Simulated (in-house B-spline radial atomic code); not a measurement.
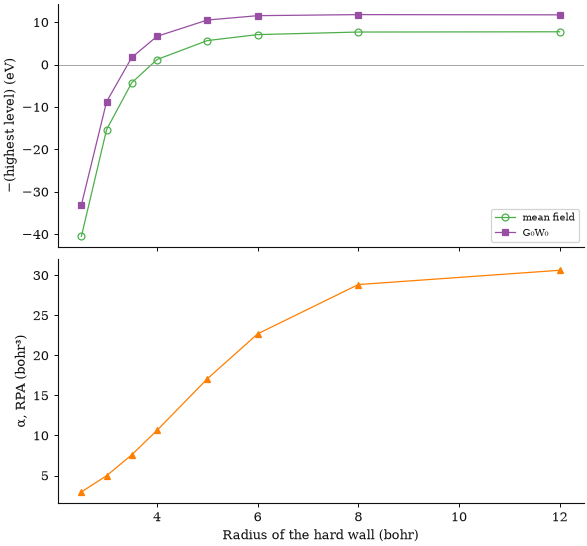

Rn ([Xe] 4f¹⁴ 5d¹⁰ 6s² 6p⁶) confined in a hard spherical wall, PBE start. All-electron spherical atom, scalar X2C, no spin-orbit coupling, Breit or QED terms; computed with a B-spline radial code.

What does confinement do?

As the wall closes from 12 to 2.5 bohr, the mean-field binding energy of 6p goes from 7.74 to −40.48 eV, so the level rises above zero, and the G₀W₀ value from 11.74 (at 12 bohr) to −33.07 eV (at 2.5 bohr). The RPA-screened polarisability falls from 30.6 to 2.96 bohr³, and the RPA correlation energy goes from −7.69 to −7.91 hartree.

Caveat: relativistic terms absent here (spin-orbit coupling, Breit, QED) can be large for so heavy or highly charged an atom or ion.

Timing: 8 timed runs behind this needed 2.7 to 3.8 s of wall time each (median 3.2 s), on one thread (processor not recorded).
